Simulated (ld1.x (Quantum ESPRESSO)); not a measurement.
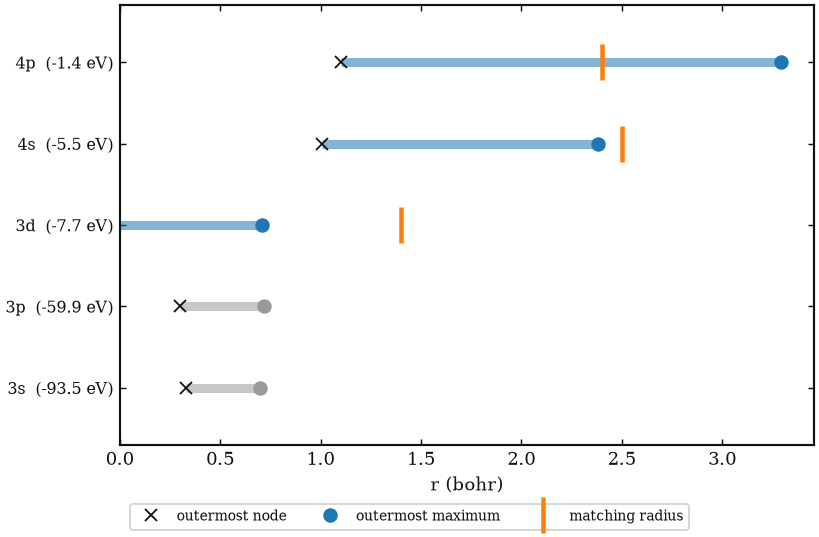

Outer shells of the all-electron reference atom: each bar runs from the outermost node (or the nucleus) to the outermost maximum of u(r); the tick is the radius chosen for the pseudo-wave. Shells without a tick have no pseudo-wave of their own. Levels, nodes and maxima are from ld1.x, scalar-relativistic.

- Radii against the shells: 3d: 1.40 bohr, outside the maximum; 4s: 2.50 bohr, outside the maximum; 4p: 2.40 bohr, between node and maximum.

# Fe: pseudopotential generation (part 1 of 2)

System: iron (Fe, Z = 26), core [Ar], reference valence 3d6 4s2 4p0, valence charge 8.
Method: RRKJ potential, LDA (PZ), scalar-relativistic, made with ld1.x (Quantum ESPRESSO) 7.5.

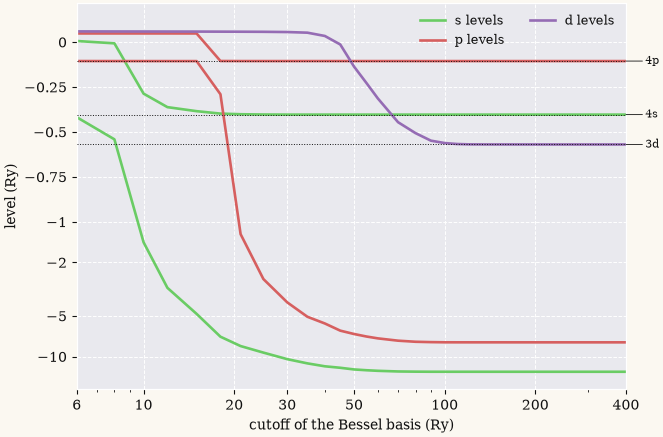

The pseudo-atom Hamiltonian at the reference potential is diagonalised in spherical Bessel functions (20 bohr box) up to the cutoff. Curves: the lowest levels of each channel that holds a bound state. Dotted lines: the all-electron valence levels.

- Ghost states: below the valence levels: s at -176.3 eV, p at -106.7 eV. A ghost is a state of the pseudo-atom that lies below a valence level of its channel, or is bound in a channel without one, and matches no all-electron valence level; bound levels above the valence ones can be real empty states. In Ry: s -12.96, p -7.84.
- All-electron valence levels: 4s: -0.40 Ry; 4p: -0.11 Ry; 3d: -0.57 Ry.
- Onset of the ghost: the lowest s curve lies clearly below the lowest valence level of its channel from about 8 Ry on and ends at -12.96 Ry.

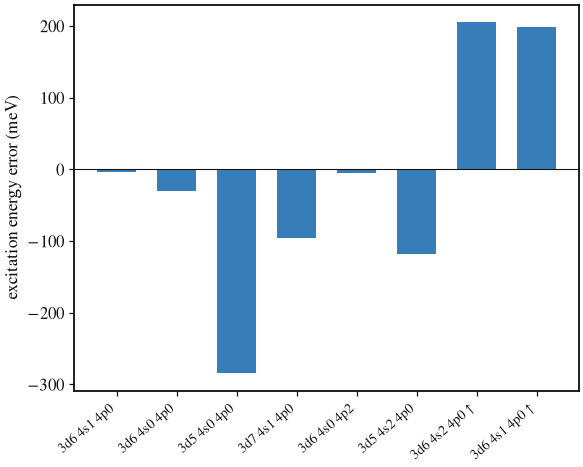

Errors, all-electron minus pseudo, of the energies of valence configurations relative to the unpolarised reference 3d6 4s2 4p0. An arrow marks spin-polarised runs filled by Hund’s rule. Not all tests gave a result: 1 of 9 tests not solved.

- Worst configuration: 3d5 4s0 4p0 (charge +3): the error is -285 meV on an all-electron energy of +60.00 eV relative to the reference, or 0.47 %.
- Configurations within 10 meV and within 50 meV: 2 and 3 of 8. The potential isn't sound: its ghost test gives ghost states below the valence levels: s at -176.3 eV, p at -106.7 eV.

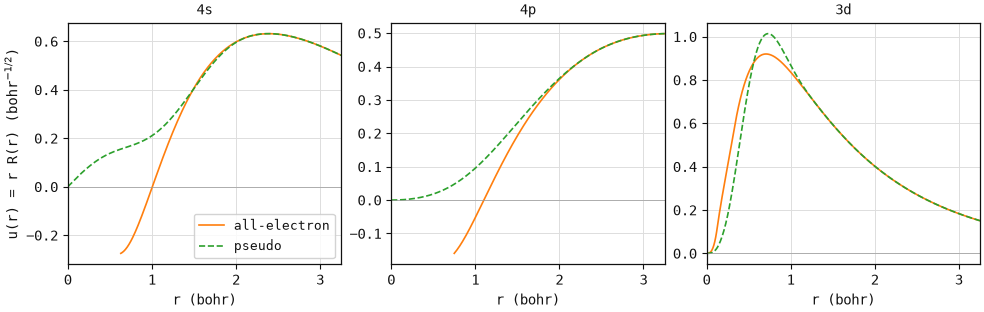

Pseudo-waves (dashed) against the all-electron radial functions (solid). The innermost oscillations of some all-electron curves aren't drawn. Reference configuration 3d6 4s2 4p0.

- Matching radii: 4s at 2.50 bohr; 4p at 2.40 bohr; 3d at 1.40 bohr. The curves merge smoothly, so the plot gives these only roughly.
- Nodes of the pseudo-waves: 4s has no node; 4p has no node; 3d has no node.
- Cutoffs needed: 120 Ry (loose) and 180 Ry (tight), as the cutoffs, on a coarse ladder, from which the occupation-weighted sum of valence levels, in a spherical-Bessel basis at the reference potential, stays within 10 and 1 mRy of its value at 400 Ry.

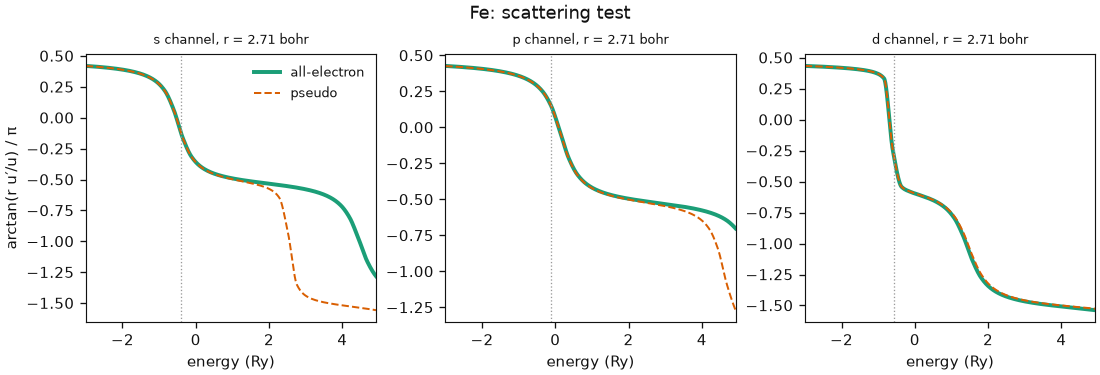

Unwrapped phase arctan(r u′/u) in units of π against energy, all-electron (solid) and pseudo (dashed); the pseudo phase is matched to the all-electron one at the reference energy. Here u = r R(r). The dotted line marks the reference energy of the channel.

- Poles, where the radial function vanishes at the test radius: s: all-electron at 1.2 Ry, pseudo at 1.0 and 3.6 Ry; p: all-electron at 2.1 Ry, pseudo at 2.0 Ry; d: all-electron at -0.5 and 3.8 Ry, pseudo at -0.5 and 4.0 Ry.
- Ghost states: Going away from the reference energies, the phases part by more than π/2 in: s at about 2.6 Ry (above its reference energy, pseudo phase lower); p at about 4.8 Ry (above its reference energy, pseudo phase lower). Such a step is either a state that only one of the two atoms has or an ordinary level shifted in energy. The separate test gives: ghost states below the valence levels: s at -176.3 eV, p at -106.7 eV. The bound ghosts lie below the range of the plot.
- Range over which the phases agree within 0.05 rad: s: up to about 1.5 Ry; p: up to about 3.1 Ry; d: up to about 1.1 Ry.

These pictures come from the run below.

**The input**
```
 &input
   title='Fe', zed=26., rel=1, dft='PZ', iswitch=3,
   config='[Ar] 3d6 4s2 4p0',
   nld=3, rlderiv=2.70, eminld=-3.0, emaxld=5.0, deld=0.02
 /
 &inputp
   pseudotype=2, tm=.false., rho0=0.02, lloc=2,
   nlcc=.true., rcore=0.75,
   file_pseudopw='Fe.UPF', file_wfcaegen='ae.wfc', file_wfcncgen='nc.wfc', file_beta='beta', file_chi='chi'
 /
3
4S  1  0   2.00   0.00  2.50  2.50  0.0
4P  2  1   0.00   0.00  2.40  2.40  0.0
3D  3  2   6.00   0.00  1.40  1.40  0.0
 &test
   configts(1)='3d6 4s2 4p0'
 /
```

**Input of the test run**
```
 &input
   title='Fe', zed=26., rel=1, dft='PZ', iswitch=2,
   config='[Ar] 3d6 4s2 4p0'
 /
 &test
   file_pseudo='Fe.UPF', nconf=10,
   configts(1)='3d6 4s2 4p0',
   configts(2)='3d6 4s1 4p0',
   configts(3)='3d6 4s0 4p0',
   configts(4)='3d5 4s0 4p0',
   configts(5)='3d7 4s1 4p0',
   configts(6)='3d6 4s0 4p2',
   configts(7)='3d5 4s2 4p0',
   configts(8)='3d5 4s2 4p1',
   configts(9)='3d6 4s2 4p0', lsdts(9)=1,
   configts(10)='3d6 4s1 4p0', lsdts(10)=1
 /
```

Launched with:
```bash
ld1.x < Fe.in > Fe.out
```

**Output**
```
     Program LD1 v.7.5
     --------------------------- All-electron run ----------------------------

     Fe
     scalar relativistic calculation

     atomic number is 26.00
     dft =PZ   lsd =0 sic =0 latt =0  beta=0.20 tr2=1.0E-14
     Exchange-correlation= PZ
                           (   1   1   0   0   0   0   0)
     mesh =1191 r(mesh) = 101.18024 a.u. xmin = -7.00 dx = 0.01250
     1 Ry =  13.60569312 eV, c = 137.03599908

     n l     nl                  e(Ry)          e(Ha)          e(eV)
     1 0     1S 1( 2.00)      -513.2623      -256.6312     -6983.2895
     2 0     2S 1( 2.00)       -60.1147       -30.0574      -817.9028
     2 1     2P 1( 6.00)       -51.3023       -25.6511      -698.0030
     3 0     3S 1( 2.00)        -6.8730        -3.4365       -93.5114
     3 1     3P 1( 6.00)        -4.4045        -2.2023       -59.9266
     3 2     3D 1( 6.00)        -0.5696        -0.2848        -7.7505
     4 0     4S 1( 2.00)        -0.4034        -0.2017        -5.4888
     4 1     4P 1( 0.00)        -0.1055        -0.0528        -1.4354

     final scf error:  3.1E-15 reached in  27 iterations

     Etot =   -2540.370445 Ry,   -1270.185223 Ha,  -34563.500698 eV

     Ekin =    2569.564854 Ry,    1284.782427 Ha,   34960.710864 eV
     Encl =   -6079.342635 Ry,   -3039.671318 Ha,  -82713.670284 eV
     Eh   =    1075.877443 Ry,     537.938722 Ha,   14638.058333 eV
     Exc  =    -106.470108 Ry,     -53.235054 Ha,   -1448.599610 eV

     normalization and overlap integrals

     s(1S/1S) =  1.000000  <r> =   0.0586  <r2> =    0.0046  r(max) =   0.0385
     s(2S/2S) =  1.000000  <r> =   0.2676  <r2> =    0.0845  r(max) =   0.2241
     s(2P/2P) =  1.000000  <r> =   0.2358  <r2> =    0.0684  r(max) =   0.1790
     s(3S/3S) =  1.000000  <r> =   0.8122  <r2> =    0.7625  r(max) =   0.6990
     s(3P/3P) =  1.000000  <r> =   0.8587  <r2> =    0.8715  r(max) =   0.7167
     s(3D/3D) =  1.000000  <r> =   1.1407  <r2> =    1.7632  r(max) =   0.7078
     s(4S/4S) =  1.000000  <r> =   2.9632  <r2> =   10.2249  r(max) =   2.3795
     s(4P/4P) =  1.000000  <r> =   4.3255  <r2> =   22.4724  r(max) =   3.2933

     ------------------------ End of All-electron run ------------------------

     --------------------- Generating NC pseudopotential ---------------------

      Generating local pot.: lloc=2, matching radius rcloc =   1.4000

      Computing core charge for nlcc:

       r > 0.75 : true rho core
       r < 0.75 : rho core = a sin(br)/r    a=  18.15  b=   2.91

      Integrated core pseudo-charge :   9.04

      Wfc   4S  rcut= 2.502  Estimated cut-off energy=        7.19 Ry
      Using 4 Bessel functions for this wfc, rho(0) = 0.020
      This function has    0 nodes for 0 < r <    2.502

      Wfc   4P  rcut= 2.380  Estimated cut-off energy=       30.06 Ry
      This function has    0 nodes for 0 < r <    2.380

     ------------------- End of pseudopotential generation -------------------

     --------------------------- All-electron run ----------------------------

     Fe
     scalar relativistic calculation

     atomic number is 26.00
     dft =PZ   lsd =0 sic =0 latt =0  beta=0.20 tr2=1.0E-14
     Exchange-correlation= PZ
                           (   1   1   0   0   0   0   0)
     mesh =1191 r(mesh) = 101.18024 a.u. xmin = -7.00 dx = 0.01250
     1 Ry =  13.60569312 eV, c = 137.03599908

     n l     nl                  e(Ry)          e(Ha)          e(eV)
     1 0     1S 1( 2.00)      -513.2623      -256.6312     -6983.2895
     2 0     2S 1( 2.00)       -60.1147       -30.0574      -817.9028
     2 1     2P 1( 6.00)       -51.3023       -25.6511      -698.0030
     3 0     3S 1( 2.00)        -6.8730        -3.4365       -93.5114
     3 1     3P 1( 6.00)        -4.4045        -2.2023       -59.9266
     3 2     3D 1( 6.00)        -0.5696        -0.2848        -7.7505
     4 0     4S 1( 2.00)        -0.4034        -0.2017        -5.4888
     4 1     4P 1( 0.00)        -0.1055        -0.0528        -1.4354

     final scf error:  3.1E-15 reached in  27 iterations

     Etot =   -2540.370445 Ry,   -1270.185223 Ha,  -34563.500698 eV

     Ekin =    2569.564854 Ry,    1284.782427 Ha,   34960.710864 eV
     Encl =   -6079.342635 Ry,   -3039.671318 Ha,  -82713.670284 eV
     Eh   =    1075.877443 Ry,     537.938722 Ha,   14638.058333 eV
     Exc  =    -106.470108 Ry,     -53.235054 Ha,   -1448.599610 eV

     normalization and overlap integrals

     s(1S/1S) =  1.000000  <r> =   0.0586  <r2> =    0.0046  r(max) =   0.0385
     s(2S/2S) =  1.000000  <r> =   0.2676  <r2> =    0.0845  r(max) =   0.2241
     s(2P/2P) =  1.000000  <r> =   0.2358  <r2> =    0.0684  r(max) =   0.1790
     s(3S/3S) =  1.000000  <r> =   0.8122  <r2> =    0.7625  r(max) =   0.6990
     s(3P/3P) =  1.000000  <r> =   0.8587  <r2> =    0.8715  r(max) =   0.7167
     s(3D/3D) =  1.000000  <r> =   1.1407  <r2> =    1.7632  r(max) =   0.7078
     s(4S/4S) =  1.000000  <r> =   2.9632  <r2> =   10.2249  r(max) =   2.3795
     s(4P/4P) =  1.000000  <r> =   4.3255  <r2> =   22.4724  r(max) =   3.2933

     ------------------------ End of All-electron run ------------------------

     Computing logarithmic derivative in   2.71332
     Computing logarithmic derivative in   2.71332
     Computing the partial wave expansion
     R is outside the sphere for l=    0 j= 0.00
     R is outside the sphere for l=    1 j= 0.00
       no projector for channel:   2

     ---------------------- Testing the pseudopotential ----------------------

     Fe
     scalar relativistic calculation

     atomic number is 26.00   valence charge is  8.00
     dft =PZ   lsd =0 sic =0 latt =0  beta=0.20 tr2=1.0E-14
     mesh =1191 r(mesh) = 101.18024 xmin = -7.00 dx = 0.01250

     n l     nl             e AE (Ry)        e PS (Ry)    De AE-PS (Ry)
     3 2     3D   1( 6.00)       -0.56965       -0.56965        0.00000
     1 0     4S   1( 2.00)       -0.40342       -0.40342        0.00000
     2 1     4P   1( 0.00)       -0.10550       -0.10550       -0.00000

     eps = 3.9E-15  iter = 19

     Etot =   -2540.370445 Ry,   -1270.185223 Ha,  -34563.500698 eV
     Etotps =   -58.356632 Ry,     -29.178316 Ha,    -793.982425 eV

     Ekin =      69.393329 Ry,      34.696664 Ha,     944.144338 eV
     Encl =    -140.387907 Ry,     -70.193954 Ha,   -1910.074787 eV
     Ehrt =      39.511705 Ry,      19.755853 Ha,     537.584137 eV
     Ecxc =     -28.172354 Ry,     -14.086177 Ha,    -383.304407 eV
     (Ecc =     -15.729586 Ry,      -7.864793 Ha,    -214.011915 eV)
     Epseu=       1.298596 Ry,       0.649298 Ha,      17.668293 eV

     ---------------------- End of pseudopotential test ----------------------
```

**Output of the test run (extracts)**
```
     ---------------------- Testing the pseudopotential ----------------------

     Fe
     scalar relativistic calculation

     atomic number is 26.00   valence charge is  8.00
     dft =PZ   lsd =0 sic =0 latt =0  beta=0.20 tr2=1.0E-14
     mesh =1191 r(mesh) = 101.18024 xmin = -7.00 dx = 0.01250

     n l     nl             e AE (Ry)        e PS (Ry)    De AE-PS (Ry)
     3 2     3D   1( 6.00)       -0.56965       -0.56965        0.00000
     1 0     4S   1( 2.00)       -0.40342       -0.40342        0.00000
     2 1     4P   1( 0.00)       -0.10550       -0.10550       -0.00000

     eps = 9.0E-15  iter = 13

     Etot =   -2540.370445 Ry,   -1270.185223 Ha,  -34563.500698 eV
     Etotps =   -58.356633 Ry,     -29.178316 Ha,    -793.982435 eV

     Ekin =      69.393327 Ry,      34.696664 Ha,     944.144316 eV
     Encl =    -140.387907 Ry,     -70.193953 Ha,   -1910.074780 eV
     Ehrt =      39.511706 Ry,      19.755853 Ha,     537.584141 eV
     Ecxc =     -28.172354 Ry,     -14.086177 Ha,    -383.304407 eV
     (Ecc =     -15.729586 Ry,      -7.864793 Ha,    -214.011915 eV)
     Epseu=       1.298596 Ry,       0.649298 Ha,      17.668296 eV

     ---------------------- End of pseudopotential test ----------------------

     ---------------------- Testing the pseudopotential ----------------------

     Fe
     scalar relativistic calculation

     atomic number is 26.00   valence charge is  8.00
     dft =PZ   lsd =0 sic =0 latt =0  beta=0.20 tr2=1.0E-14
     mesh =1191 r(mesh) = 101.18024 xmin = -7.00 dx = 0.01250

     n l     nl             e AE (Ry)        e PS (Ry)    De AE-PS (Ry)
     3 2     3D   1( 6.00)       -1.19594       -1.19317       -0.00277
     1 0     4S   1( 1.00)       -0.92859       -0.92913        0.00055
     2 1     4P   1( 0.00)       -0.55469       -0.55532        0.00063

     eps = 7.8E-15  iter = 12

     Etot =   -2539.710356 Ry,   -1269.855178 Ha,  -34554.519721 eV
     Etotps =   -57.696303 Ry,     -28.848151 Ha,    -784.998188 eV
     dEtot_ae =       0.660090 Ry
     dEtot_ps =       0.660330 Ry,   Delta E=      -0.000240 Ry

     Ekin =      70.133162 Ry,      35.066581 Ha,     954.210276 eV
     Encl =    -135.747463 Ry,     -67.873732 Ha,   -1846.938328 eV
     Ehrt =      34.867600 Ry,      17.433800 Ha,     474.397861 eV
     Ecxc =     -27.800015 Ry,     -13.900007 Ha,    -378.238468 eV
     (Ecc =     -15.729586 Ry,      -7.864793 Ha,    -214.011915 eV)
     Epseu=       0.850414 Ry,       0.425207 Ha,      11.570471 eV

     ---------------------- End of pseudopotential test ----------------------

     ---------------------- Testing the pseudopotential ----------------------

     Fe
     scalar relativistic calculation

     atomic number is 26.00   valence charge is  8.00
     dft =PZ   lsd =0 sic =0 latt =0  beta=0.20 tr2=1.0E-14
     mesh =1191 r(mesh) = 101.18024 xmin = -7.00 dx = 0.01250

     n l     nl             e AE (Ry)        e PS (Ry)    De AE-PS (Ry)
     3 2     3D   1( 6.00)       -1.91334       -1.91090       -0.00244
     1 0     4S   1( 0.00)       -1.49677       -1.50105        0.00428
     2 1     4P   1( 0.00)       -1.05270       -1.23362        0.18092  !

     eps = 2.2E-15  iter = 12

     Etot =   -2538.498203 Ry,   -1269.249101 Ha,  -34538.027538 eV
     Etotps =   -56.482181 Ry,     -28.241090 Ha,    -768.479217 eV
     dEtot_ae =       1.872243 Ry
     dEtot_ps =       1.874452 Ry,   Delta E=      -0.002209 Ry

     Ekin =      71.214787 Ry,      35.607394 Ha,     968.926538 eV
     Encl =    -130.442297 Ry,     -65.221148 Ha,   -1774.757860 eV
     Ehrt =      30.157676 Ry,      15.078838 Ha,     410.316083 eV
     Ecxc =     -27.412347 Ry,     -13.706173 Ha,    -372.963979 eV
     (Ecc =     -15.729586 Ry,      -7.864793 Ha,    -214.011915 eV)

     ---------------------- End of pseudopotential test ----------------------

     ---------------------- Testing the pseudopotential ----------------------

     Fe
     scalar relativistic calculation

     atomic number is 26.00   valence charge is  8.00
     dft =PZ   lsd =0 sic =0 latt =0  beta=0.20 tr2=1.0E-14
     mesh =1191 r(mesh) = 101.18024 xmin = -7.00 dx = 0.01250

     n l     nl             e AE (Ry)        e PS (Ry)    De AE-PS (Ry)
     3 2     3D   1( 5.00)       -3.19807       -3.24462        0.04655  !
     1 0     4S   1( 0.00)       -2.30301       -2.32842        0.02541  !
     2 1     4P   1( 0.00)       -1.76774       -1.76774        0.00000

     eps = 3.8E-16  iter = 12

     Etot =   -2535.960388 Ry,   -1267.980194 Ha,  -34503.498805 eV
     Etotps =   -53.925636 Ry,     -26.962818 Ha,    -733.695656 eV
     dEtot_ae =       4.410058 Ry
     dEtot_ps =       4.430997 Ry,   Delta E=      -0.020939 Ry

     Ekin =      65.591059 Ry,      32.795530 Ha,     892.411826 eV
     Encl =    -116.133973 Ry,     -58.066987 Ha,   -1580.083200 eV
     Ehrt =      22.648081 Ry,      11.324040 Ha,     308.142837 eV
     Ecxc =     -26.030803 Ry,     -13.015402 Ha,    -354.167119 eV
     (Ecc =     -15.729586 Ry,      -7.864793 Ha,    -214.011915 eV)

     ---------------------- End of pseudopotential test ----------------------
```

(Continued in part 2.) Outcome of the run: generated, with a ghost state.

The calculation behind this took 4.7 s (wall time) on one thread (processor not recorded).
